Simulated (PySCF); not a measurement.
# C$_{5}$H$_{13}$BOS (SMILES COCSCB(C)C): what the fields show

```yaml
atoms:
  - { symbol: C, position_ang: [3.3930, 0.2321, 0.4246] }
  - { symbol: O, position_ang: [2.2789, -0.6317, 0.4716] }
  - { symbol: C, position_ang: [1.5029, -0.6132, -0.6718] }
  - { symbol: S, position_ang: [0.5881, 0.9629, -0.9094] }
  - { symbol: C, position_ang: [-0.3942, 0.9962, 0.6546] }
  - { symbol: B, position_ang: [-1.6687, 0.1296, 0.3115] }
  - { symbol: C, position_ang: [-1.7314, -1.3992, 0.6917] }
  - { symbol: C, position_ang: [-2.8488, 0.8134, -0.4784] }
  - { symbol: H, position_ang: [3.0758, 1.2723, 0.2978] }
  - { symbol: H, position_ang: [4.0607, -0.0381, -0.4010] }
  - { symbol: H, position_ang: [3.9130, 0.1174, 1.3726] }
  - { symbol: H, position_ang: [2.0976, -0.7312, -1.5863] }
  - { symbol: H, position_ang: [0.7749, -1.4185, -0.5829] }
  - { symbol: H, position_ang: [0.2753, 0.6174, 1.4257] }
  - { symbol: H, position_ang: [-0.5756, 2.0547, 0.8333] }
  - { symbol: H, position_ang: [-2.5866, -1.5768, 1.3443] }
  - { symbol: H, position_ang: [-0.8496, -1.7773, 1.2048] }
  - { symbol: H, position_ang: [-1.9040, -2.0202, -0.1878] }
  - { symbol: H, position_ang: [-3.6891, 0.1535, -0.6779] }
  - { symbol: H, position_ang: [-2.4913, 1.1892, -1.4366] }
  - { symbol: H, position_ang: [-3.2296, 1.6843, 0.0536] }
```

Geometry: GFN2-xTB.

Theory: PBE0/pcSseg-1, SCF density, gas phase, non-relativistic (PySCF 2.14.0).

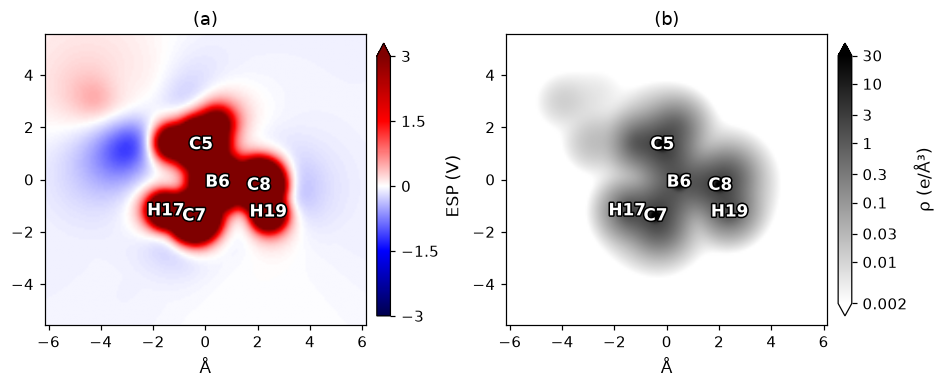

Figure 1. (a) molecular electrostatic potential; (b) electron density on the plane of atoms C5, B6 and C7.

**What do the fields say about this system?**

The section cuts through C, B and H sites.
C–B (1.58 Å): the density is about 1.4 e/Å³ at the midpoint.
C–H (1.09 Å): ρ at the midpoint is about 1.9 e/Å³.
In this plane, outside the dense part of the molecule, the potential is most negative (−1.1 V) near O2, which lies off the plane.

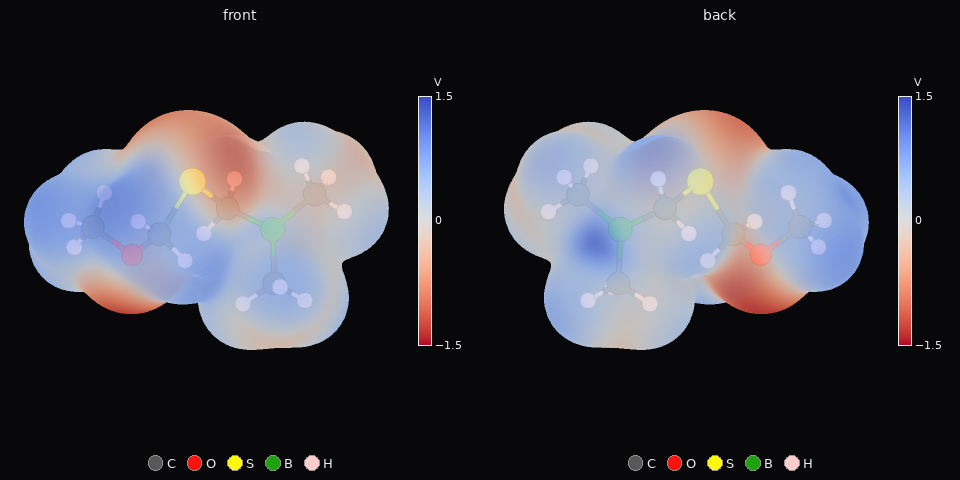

Figure 2. The molecular electrostatic potential painted on the density surface at 0.002 e/bohr³, seen from the front and from behind; red is negative and blue positive.

**Describe the electrostatic potential map.**

The most negative region (about −1.3 V, or −30 kcal/mol for a unit charge) lies over O2, the most positive (about +1.0 V, or +23 kcal/mol for a unit charge) over B6 and H12. O2 is a likely acceptor of a hydrogen bond.

**How polar is the molecule by this calculation?**

Its dipole moment is 0.87 D.

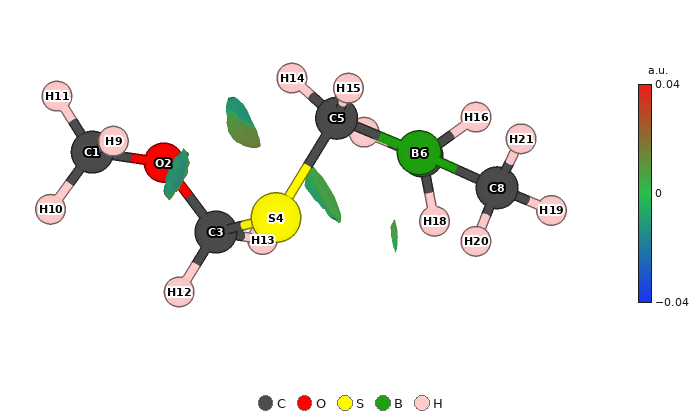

Figure 3. Non-covalent interaction (NCI) plot: the surface where the reduced density gradient is 0.5, for densities under 0.05 a.u., coloured by sign(λ₂)ρ; seen from one side.

**Identify the weak interactions.**

- Between H13 on one side and C7 and H17 on the other: a weak contact, attractive (blue-green) on one side and crowded (olive to red) on the other
- Between H9 and C1 on one side and S4 on the other: a weak contact, attractive (blue-green) on one side and crowded (olive to red) on the other
- Between H20 and C8 on one side and S4 on the other: a weak contact (green)
- Near H14, O2 and C5: mostly steric crowding (olive to red)

Run time: the PBE0/pcSseg-1 NMR shielding run behind this (21 atoms in its input) needed 79 s (wall time) on one thread of Arm Neoverse N1, with a peak memory of 1 GiB. The host was shared with other jobs.
